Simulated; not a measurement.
# Formation energy of H_N in GaN

H on an N site (H_N) in GaN (F4̄3m), in a supercell of 54 atoms, by HSE06, at geometries from r²SCAN. Formation energies are given with chemical potentials of the pure elements. For N that is the N-rich limit. Other conditions shift all charge states alike, by an amount that depends on the compounds of H too. Each straight piece belongs to one charge state, whose charge is the slope; dots mark the transition levels.

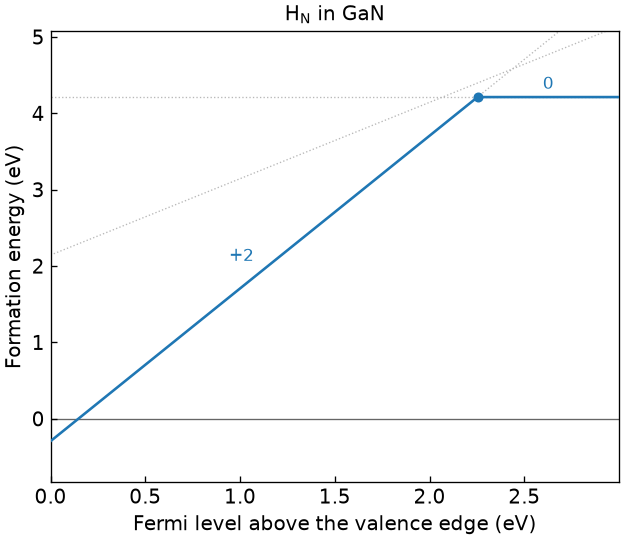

From the valence edge to the conduction edge the lowest charge state goes +2 → 0. The transition level is ε(+2/0) = 2.25 eV, counted from the valence edge. +1 is never the lowest state: the defect goes from +2 straight to 0, which is called negative-U behaviour. The formation energy is negative below about 0.1 eV; the crystal would take up the defect until the Fermi level leaves that range.

Charge states from +3 to −1 were run. In charge states +3 and −1 carriers would sit in a band of the host, so they are left out. The corrections for finite cell size reach 0.60 eV. The gap is 3.00 eV in HSE06. H is taken from the pure element. If one of its compounds is more stable under these conditions, the defect costs more, by the same amount in every charge state.

Values given without a source come from calculations.

Measured cost of this study's runs, whether or not they are used above, on shared hosts:

| run | level | formula | atoms | charge | k-mesh | cutoff | hardware | wall time |
| --- | --- | --- | --- | --- | --- | --- | --- | --- |
| SCF and fields at the nuclei | HSE06, spin-polarised | Ga27HN26 | 54 | -1 | 2×2×2 | 420 eV | 1 × NVIDIA GB200 (shared by up to 2 runs) with 32 threads of Arm Neoverse V2 | 45 s |
| SCF | HSE06 | Ga27HN26 | 54 | 0 | 2×2×2 | 420 eV | 1 × NVIDIA GB200 (shared by up to 2 runs) with 32 threads of Arm Neoverse V2 | 17 s |
| SCF and fields at the nuclei | HSE06, spin-polarised | Ga27HN26 | 54 | +1 | 2×2×2 | 420 eV | 1 × NVIDIA GB200 (shared by up to 2 runs) with 32 threads of Arm Neoverse V2 | 30 s |
| SCF | HSE06 | Ga27HN26 | 54 | +2 | 2×2×2 | 420 eV | 1 × NVIDIA GB200 (shared by up to 2 runs) with 32 threads of Arm Neoverse V2 | 13 s |
| SCF and fields at the nuclei | HSE06, spin-polarised | Ga27HN26 | 54 | +3 | 2×2×2 | 420 eV | 1 × NVIDIA GB200 (shared by up to 2 runs) with 32 threads of Arm Neoverse V2 | 47 s |
| SCF | HSE06 | GaN | 54 | 0 | 2×2×2 | 420 eV | 1 × NVIDIA GB200 (shared by up to 2 runs) with 32 threads of Arm Neoverse V2 | 9.2 s |
| SCF | HSE06 | GaN | 2 | 0 | 8×8×8 | 420 eV | 1 × NVIDIA GB200 (shared by up to 2 runs) with 32 threads of Arm Neoverse V2 | 4 s |
| place-levels (post-processing) | HSE06 | Ga27HN26 | 54 | 0 | – | – | 32 threads of Arm Neoverse V2 | 0.31 s |

Each time is that of one step. Some steps read the files of earlier runs, which need not all be listed here.
